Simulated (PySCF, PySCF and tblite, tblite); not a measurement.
# C₅H₁₀NS−: a path driven as pyramidal inversion, and NMR exchange, part 2 of 2

PySCF and tblite. Atoms count from 0. The steps go on from the part before.

### Step 8. Shieldings, saddle of leg 1: PBE0/pcSseg-1

Job settings and geometry (Å):

```
{"job": {"kind": "nmr", "xc": "PBE0", "basis": "pcSseg-1", "pop": false}, "charge": -1, "multiplicity": 1}
S      2.982853    -0.900496    -0.689551
C      1.753601     0.316818    -0.170342
C      0.584033    -0.342717     0.561141
C     -0.479397     0.663122     1.027417
C     -1.403737     0.821191    -0.183124
N     -1.229978    -0.401631    -0.900837
C     -0.198756    -1.256836    -0.382016
H      1.383864     0.855165    -1.052999
H      2.233577     1.047378     0.498450
H      0.993385    -0.909278     1.402772
H     -0.038993     1.611643     1.336519
H     -1.039653     0.248647     1.870395
H     -2.453218     0.981390     0.125032
H     -1.106243     1.699606    -0.787438
H     -1.828055    -0.674117    -1.653945
H     -0.620972    -2.124320     0.163096
H      0.467688    -1.635565    -1.164570
```

Log:

```text
coarse grid: 14320 points
cycle   1  E = -648.8647068733  dE =  8.311e-01  |g| = 5.453e-01  |ddm| = 3.694e+00
cycle   2  E = -648.8619509268  dE =  2.756e-03  |g| = 6.241e-01  |ddm| = 2.262e+00
cycle   3  E = -648.9659883937  dE = -1.040e-01  |g| = 5.552e-02  |ddm| = 1.190e+00
cycle   4  E = -648.9664091129  dE = -4.207e-04  |g| = 3.798e-02  |ddm| = 1.461e-01
cycle   5  E = -648.9667336631  dE = -3.246e-04  |g| = 4.773e-03  |ddm| = 5.406e-02
cycle   6  E = -648.9667379294  dE = -4.266e-06  |g| = 1.882e-03  |ddm| = 8.543e-03
final grid: 132504 points
cycle   7  E = -649.0105244804  dE = -3.826e-05  |g| = 8.201e-03  |ddm| = 3.212e-02
cycle   8  E = -649.0105100647  dE =  1.442e-05  |g| = 1.128e-02  |ddm| = 2.021e-02
cycle   9  E = -649.0105411104  dE = -3.105e-05  |g| = 6.690e-04  |ddm| = 1.330e-02
cycle  10  E = -649.0105412104  dE = -9.998e-08  |g| = 2.488e-04  |ddm| = 1.351e-03
cycle  11  E = -649.0105412246  dE = -1.420e-08  |g| = 5.645e-05  |ddm| = 2.883e-04
cycle  12  E = -649.0105412253  dE = -6.933e-10  |g| = 1.879e-05  |ddm| = 7.743e-05
converged SCF energy = -649.0105412253

GIAO shielding tensors (ppm)
atom      isotropic    diamagn.    paramagn.     s11        s22        s33       span
  0 S      641.849    1056.236    -414.386    418.491    565.089    941.968    523.477
  1 C      144.053     241.593     -97.540    113.984    156.124    162.052     48.068
  2 C      132.246     245.111    -112.865    115.602    121.895    159.240     43.638
  3 C      150.748     247.925     -97.177    128.914    153.174    170.155     41.241
  4 C      137.224     241.634    -104.411    114.291    127.250    170.130     55.840
  5 N      243.519     322.874     -79.355    150.745    244.840    334.973    184.228
  6 C      133.933     242.977    -109.045    112.810    127.583    161.406     48.596
  7 H       28.744      29.473      -0.729     22.056     30.188     33.990     11.934
  8 H       28.834      29.823      -0.989     20.907     30.385     35.210     14.304
  9 H       29.833      31.551      -1.718     25.290     29.168     35.041      9.750
 10 H       30.570      31.110      -0.540     26.890     29.034     35.785      8.895
 11 H       29.911      31.035      -1.124     24.971     27.439     37.323     12.353
 12 H       28.487      28.620      -0.134     23.528     26.437     35.494     11.966
 13 H       28.188      29.256      -1.068     23.995     25.456     35.114     11.119
 14 H       33.071      33.262      -0.190     22.010     31.972     45.232     23.222
 15 H       28.832      30.163      -1.331     22.456     28.029     36.011     13.556
 16 H       26.418      28.262      -1.844     20.676     25.336     33.241     12.565
```

It took 24 s on 1 thread of Intel Xeon Platinum 8375C at 2.90GHz, shared host; peak memory 0.83 GiB.

In short: HOMO 0.58 eV, LUMO 4.70 eV.

### Step 9. Shieldings, end: PBE0/pcSseg-1

Job settings and geometry (Å):

```
{"job": {"kind": "nmr", "xc": "PBE0", "basis": "pcSseg-1", "pop": false}, "charge": -1, "multiplicity": 1}
S      2.942128    -1.445702    -0.204643
C      1.965058     0.023397     0.182516
C      0.497133    -0.324426     0.389558
C     -0.405003     0.868295     0.773560
C     -1.642055     0.727727    -0.142481
N     -1.603906    -0.605622    -0.733100
C     -0.172452    -0.863196    -0.883134
H      2.060324     0.753946    -0.634919
H      2.362165     0.487415     1.098211
H      0.444067    -1.096807     1.166371
H      0.106929     1.815299     0.594808
H     -0.686109     0.831082     1.828255
H     -2.586492     0.892371     0.383229
H     -1.580716     1.446509    -0.967161
H     -1.964792    -1.271386    -0.051242
H      0.031463    -1.918688    -1.047146
H      0.182302    -0.301791    -1.752797
```

Log:

```text
coarse grid: 14320 points
cycle   1  E = -648.8755685314  dE =  7.542e-01  |g| = 5.312e-01  |ddm| = 3.697e+00
cycle   2  E = -648.8797873692  dE = -4.219e-03  |g| = 5.713e-01  |ddm| = 2.394e+00
cycle   3  E = -648.9738319693  dE = -9.404e-02  |g| = 4.500e-02  |ddm| = 1.382e+00
cycle   4  E = -648.9741127984  dE = -2.808e-04  |g| = 2.261e-02  |ddm| = 6.652e-02
cycle   5  E = -648.9742189043  dE = -1.061e-04  |g| = 8.437e-03  |ddm| = 3.303e-02
cycle   6  E = -648.9742343120  dE = -1.541e-05  |g| = 1.232e-03  |ddm| = 1.083e-02
cycle   7  E = -648.9742346656  dE = -3.536e-07  |g| = 4.854e-04  |ddm| = 2.177e-03
final grid: 132504 points
cycle   8  E = -649.0183317965  dE = -4.246e-05  |g| = 9.056e-03  |ddm| = 3.680e-02
cycle   9  E = -649.0183164981  dE =  1.530e-05  |g| = 1.192e-02  |ddm| = 2.376e-02
cycle  10  E = -649.0183525005  dE = -3.600e-05  |g| = 7.589e-04  |ddm| = 1.544e-02
cycle  11  E = -649.0183526360  dE = -1.355e-07  |g| = 2.960e-04  |ddm| = 1.635e-03
cycle  12  E = -649.0183526566  dE = -2.059e-08  |g| = 6.559e-05  |ddm| = 3.261e-04
cycle  13  E = -649.0183526575  dE = -8.862e-10  |g| = 2.177e-05  |ddm| = 8.647e-05
converged SCF energy = -649.0183526575

GIAO shielding tensors (ppm)
atom      isotropic    diamagn.    paramagn.     s11        s22        s33       span
  0 S      620.271    1056.323    -436.052    404.318    558.158    898.338    494.019
  1 C      141.333     240.815     -99.482    120.081    144.851    159.067     38.986
  2 C      127.397     246.179    -118.782     99.167    120.145    162.880     63.713
  3 C      151.140     249.577     -98.437    120.010    160.064    173.348     53.338
  4 C      133.211     245.706    -112.495     91.575    138.000    170.056     78.481
  5 N      200.914     321.491    -120.577    172.671    203.282    226.788     54.116
  6 C      123.381     245.260    -121.879     89.500    126.485    154.159     64.659
  7 H       28.880      29.784      -0.904     22.683     29.746     34.211     11.528
  8 H       28.086      29.578      -1.492     20.213     29.654     34.390     14.177
  9 H       29.907      32.296      -2.388     25.439     30.742     33.541      8.102
 10 H       30.868      32.021      -1.153     26.381     30.309     35.915      9.535
 11 H       30.385      32.091      -1.706     26.076     28.795     36.284     10.208
 12 H       28.929      29.945      -1.016     23.849     27.654     35.283     11.434
 13 H       29.124      30.028      -0.904     23.519     28.064     35.789     12.271
 14 H       31.741      33.705      -1.963     24.278     30.024     40.922     16.644
 15 H       27.283      29.969      -2.686     21.097     28.909     31.843     10.746
 16 H       29.734      30.684      -0.950     24.161     30.521     34.519     10.358
```

It took 24 s on 1 thread of Intel Xeon Platinum 8375C at 2.90GHz, shared host; peak memory 0.83 GiB.

Key values: HOMO 0.52 eV, LUMO 4.46 eV.

### Step 10. Kinetics and line shapes

Job settings and geometry (Å):

```
{"job": {"smiles": "[S-]CC1CCNC1", "charge": -1, "mult": 1, "motion": "inversion", "what": "nitrogen in a ring", "atoms": [5], "drives": [{"terms": [["t", [14, 4, 6, 5], 0.3333333333333333], ["t", [4, 6, 14, 5], 0.3333333333333333], ["t", [6, 14, 4, 5], 0.3333333333333333]], "neg": true, "n": 8}], "study": "path", "level": {"kind": "nmr", "xc": "PBE0", "basis": "pcSseg-1"}, "fields": [90, 700, 800], "first": 5, "seed": 158, "kind": "path"}, "charge": -1, "multiplicity": 1}
S      2.909374    -1.193035    -0.589851
C      1.820144     0.172423    -0.134707
C      0.535698    -0.313217     0.540685
C     -0.434284     0.841526     0.868805
C     -1.664479     0.569027    -0.022179
N     -1.236164    -0.328790    -1.085233
C     -0.274142    -1.202856    -0.418511
H      1.566970     0.745663    -1.040973
H      2.355005     0.850095     0.547677
H      0.817793    -0.873528     1.436044
H      0.020231     1.802239     0.613752
H     -0.705635     0.867308     1.925640
H     -2.434490     0.042955     0.555505
H     -2.108301     1.479392    -0.433875
H     -0.720272     0.212773    -1.776438
H     -0.840564    -1.961306     0.133828
H      0.386119    -1.698639    -1.130077
```

Log:

```text
stationary points (kcal/mol above the start)
  n  kind          group   xTB      DFT    lowest mode
  0  minimum      C1       0.00     0.00      56.6
  1  saddle       C1       8.35     6.48    -601.6
  2  minimum      C1       0.97     1.71      46.2

GFN2-xTB energies: T/K, barrier G, reaction G (kcal/mol), k forward, k back (1/s)
 150.00     6.65     0.97        635   1.67e+04
 200.00     6.62     0.95   2.44e+05   2.68e+06
 250.00     6.58     0.93   9.16e+06   5.98e+07
 298.15     6.55     0.91   9.84e+07   4.58e+08
 350.00     6.52     0.89   6.23e+08   2.24e+09
 400.00     6.49     0.87   2.38e+09   7.11e+09
 500.00     6.45     0.84   1.58e+10   3.67e+10

PBE0/pcSseg-1 + D3(BJ) energies: T/K, barrier G, reaction G (kcal/mol), k forward, k back (1/s)
 150.00     4.78     1.71   3.37e+05   1.05e+08
 200.00     4.75     1.69   2.69e+07   1.89e+09
 250.00     4.71     1.67   3.95e+08   1.14e+10
 298.15     4.68     1.65   2.31e+09   3.73e+10
 350.00     4.65     1.63   9.16e+09   9.51e+10
 400.00     4.62     1.61    2.5e+10   1.89e+11
 500.00     4.58     1.57   1.04e+11   5.06e+11
```

Barriers by level (kcal/mol; entropies in cal/(mol K)). Zero-point and thermal terms come from xTB in every row. ΔG‡ leaves symmetry out; the rate counts one path; effective ΔG‡, where given, is the barrier that would give that rate by Eyring's equation alone:

```csv
level,ΔE‡,with zero-point,ΔH‡,ΔS‡,ΔG‡ (298 K),ΔE of reaction,k at 298 K (1/s),effective ΔG‡
GFN2-xTB,8.35,6.68,6.70,0.5,6.55,0.97,9.8e+07,6.55
PBE0/pcSseg-1 + D3(BJ),6.48,4.81,4.83,0.5,4.68,1.70,2.3e+09,4.68
```

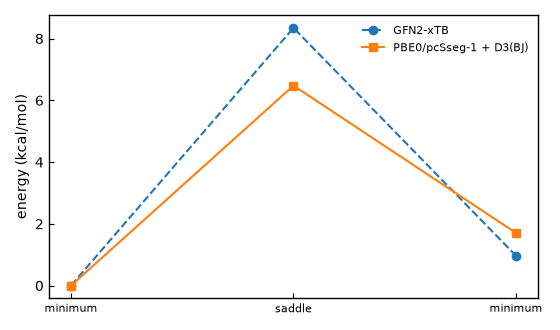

The xTB stationary points, at both levels.

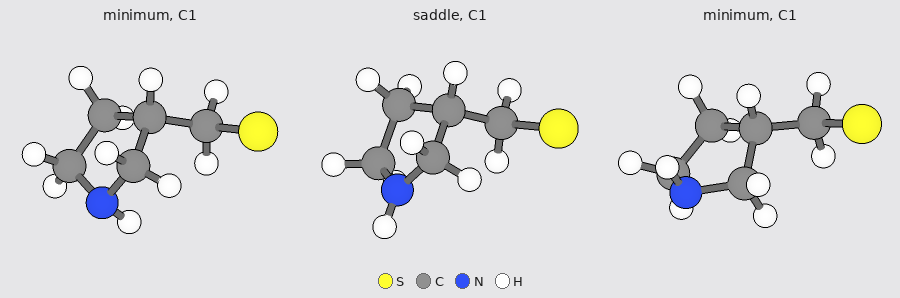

The stationary points in order.

Sites that the driver pairs across this motion, and where their lines would merge (no couplings; faster rotations, inversion at nitrogen or exchange between molecules can average them sooner):

```csv
nucleus,sites: shielding (ppm),proton frequency (MHz),spread (Hz),coalescence (K),lines at 298 K
¹H,H16: 26.07; H16 (end): 29.73,800,2927,not given,–
¹H,H15: 29.87; H15 (end): 27.28,800,2068,not given,–
¹³C,C6: 129.9; C6 (end): 123.4,800,1304,not given,–
¹³C,C2: 133.8; C2 (end): 127.4,800,1292,not given,–
¹⁵N,N5: 211.7; N5 (end): 200.9,800,874,not given,–
¹H,H14: 31.04; H14 (end): 31.74,800,562,not given,–
¹³C,C1: 138.8; C1 (end): 141.3,800,504,not given,–
¹H,H12: 29.39; H12 (end): 28.93,800,367,not given,–
```

A dash: the driver gave no coalescence for this row (it judged the minor form too scarce).

Rows that set an atom against itself at the end compare its shielding in the two forms.

### Step 11. Results

What follows sums up all 2 parts.

| quantity | value |
| --- | --- |
| barrier (PBE0/pcSseg-1 + D3(BJ)) | ΔE‡ 6.5, ΔG‡(298 K) 4.7 kcal/mol |
| barrier (GFN2-xTB) | ΔE‡ 8.3 kcal/mol |
| rate at 298 K | 2.3e+09 s⁻¹ |
| end of the path | 1.7 kcal/mol from the start |

In words: The barrier is 6.5 kcal/mol at the DFT level (xTB: 8.3); with thermal terms and the count of paths the DFT value gives a rate of 2.3e+09 s⁻¹ at 298 K. An error of 1.4 kcal/mol changes that rate tenfold.

The anion's highest level is positive in at least one run, so there the basis alone may hold the extra electron.
